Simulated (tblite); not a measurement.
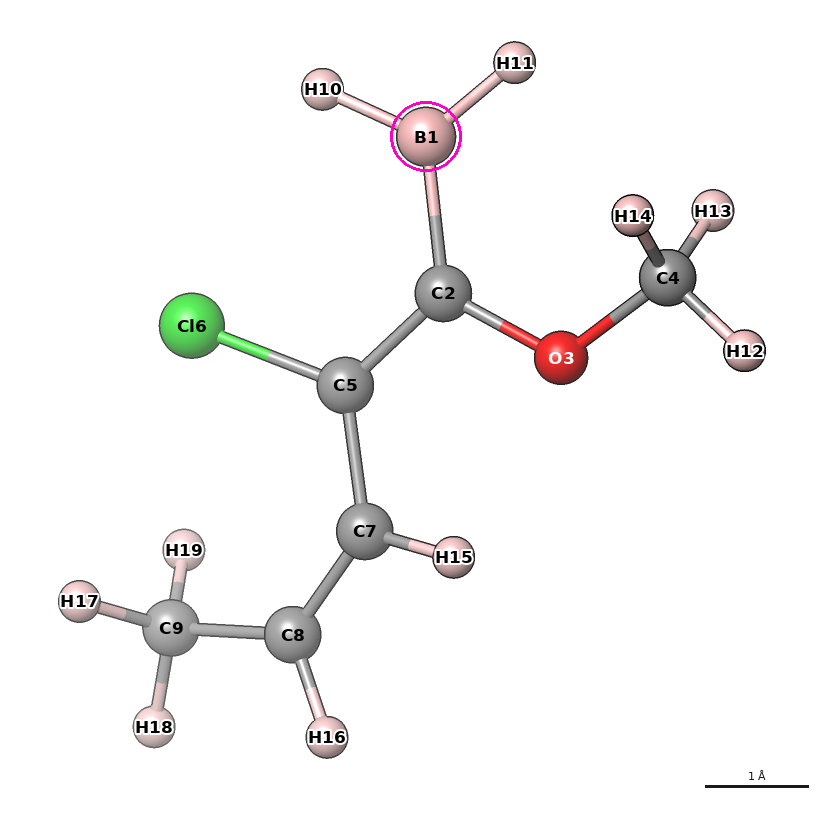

Orthographic view. Depth is shown by fading: the farther an atom, the more it takes the colour of the background. Computed geometry: GFN2-xTB optimisation. A GFN2-xTB frequency run at this geometry shows a minimum.

**Name the neighbours of the circled atom.**

The circled atom is B1; it is bonded to C2, H10, H11.

**What is the shortest path along bonds from the circled atom to C9?**

B1–C2–C5–C7–C8–C9, 5 bonds; through space the two are 5.67 Å apart.

**Of C4 and H13, which is nearer the viewer?**

C4; the bond to H13 points away from the viewer, so it looks shorter than its 1.09 Å.

**Which atom is nearest the viewer?**

H14, 2.2 Å in front of the mean position.

Cost: the GFN2-xTB harmonic vibrations run behind this (19 atoms in its input) took 1.4 s (wall time) on one thread of Arm Neoverse N1, with a peak memory of 0.18 GiB. The host was shared with other jobs, which can slow a run.
